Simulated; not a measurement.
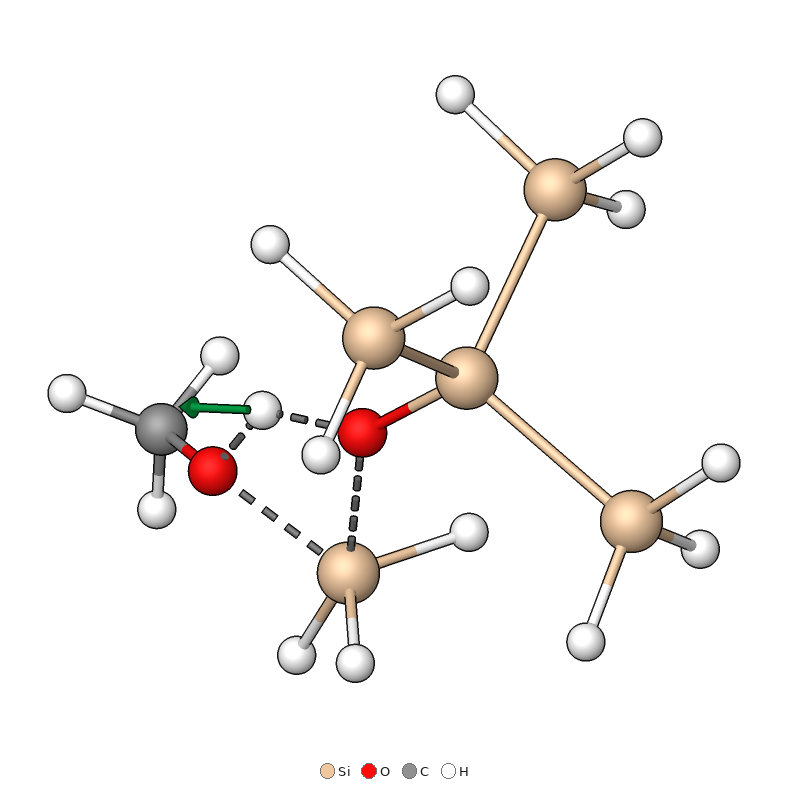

The arrows show one normal mode. Broken sticks mark bonds that form or break. Harmonic vibrations computed with RKS PBE0-D4/def2-TZVP at a stationary point of the same level. It is a saddle point of order 1.

Q: At what wavenumber does it lie?

A: 763i cm⁻¹; it is mode 1 of 66 counted from the lowest. It is the reaction coordinate: Si1–O5 forms (1.98 Å), O2–H4 forms (1.12 Å), Si1–O2 breaks (1.81 Å), H4–O5 breaks (1.29 Å), or the reverse.

Run time: the PBE0-D4/def2-TZVP vibrational analysis behind this (24 atoms in its input) needed 3.7 min on one NVIDIA H100 GPU, with 4 threads of AMD EPYC 7R13. The host and GPU were shared, and the program was a development build.
